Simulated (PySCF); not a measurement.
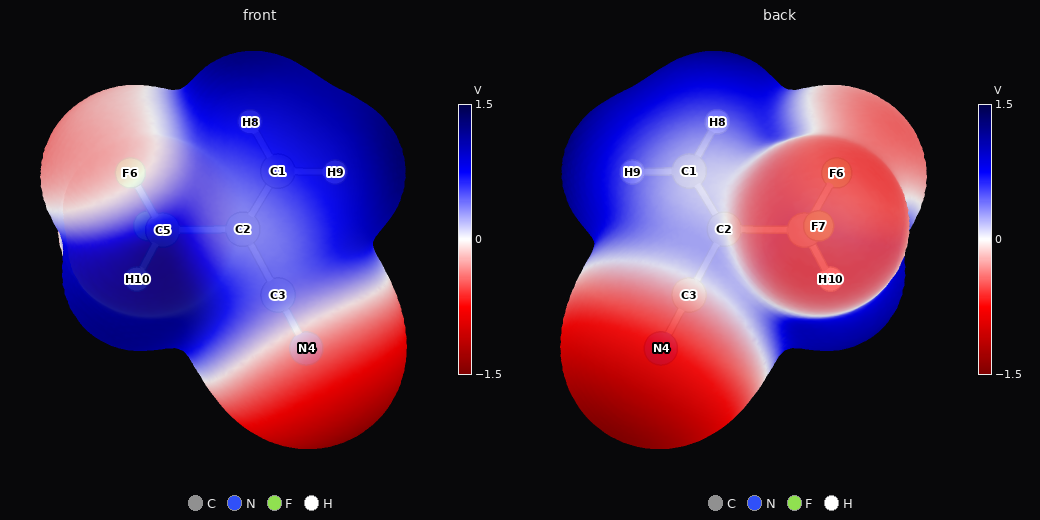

The picture shows: C4H3F2N (SMILES C=C(C#N)C(F)F). The electrostatic potential painted on the density surface at 0.001 e/bohr³, seen from the front and from behind; red is negative and blue positive.

Geometry: GFN2-xTB.

Theory: PySCF 2.14.0, PBE0/pcSseg-1, SCF density, gas phase, non-relativistic.

```xyz
10

C     1.3515    0.1775   -0.5067
C     0.1290    0.2868    0.0062
C    -0.3447    1.4918    0.5831
N    -0.7347    2.4656    1.0415
C    -0.8551   -0.8631    0.0422
F    -0.4805   -1.8547   -0.7955
F    -0.8992   -1.4081    1.2835
H     1.6903   -0.7484   -0.9404
H     2.0317    1.0119   -0.5112
H    -1.8794   -0.5548   -0.2252
```

### Describe the electrostatic potential map.

The most negative region (about −1.4 V) lies over N4, the most positive (about +1.3 V) over H9 and H10. N4 is a likely acceptor of a hydrogen bond.

### How polar is the molecule by this calculation?

Its dipole moment is 2.92 D.

Run time: the PBE0/pcSseg-1 NMR shielding run behind this (10 atoms in its input) took 45 s on one thread of Intel Xeon at 2.5 GHz, with a peak memory of 0.62 GiB. The host was shared, so the time is rough.
